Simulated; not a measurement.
# Layer-resolved density of states of 2H-MoTe₂ under 2H-NbSe₂

The density of states of 2H-MoTe₂ under 2H-NbSe₂, projected onto the atoms of each layer (PBEsol-D3(BJ), 18 × 18 k-points in the plane). Symbols along the top name the layers, the dashed line is the Fermi level. The brightest or darkest 1 % of values share one colour.

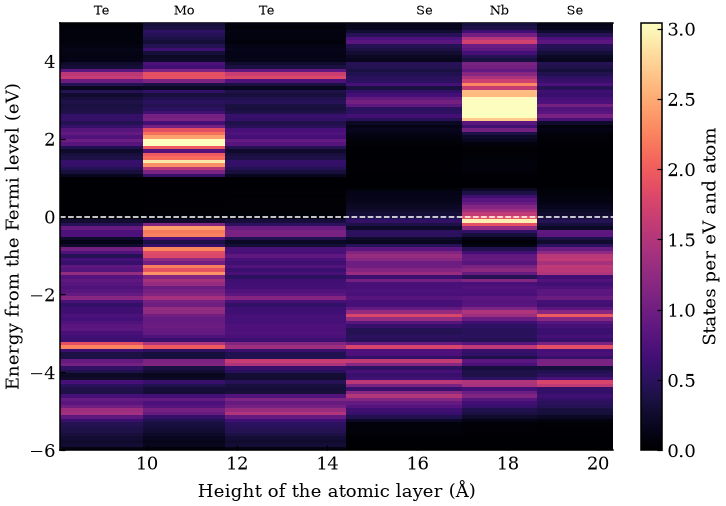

Within 1 eV of the Fermi level the Nb layer at 17.8 Å has the most states, 0.79 per eV and atom, and the Te layer at 9.0 Å the fewest, 0.26. Spin–orbit coupling is left out. Both sheets share one cell in the plane, so at least one of them is strained.

Values given without a source come from calculations.

The run (SCF, bands and DOS, PBEsol-D3(BJ), NbTe2MoSe2, 6 atoms, k-mesh 18×18×1, cutoff 420 eV) took 47 s on 4 threads of Arm Neoverse V1, shared host.
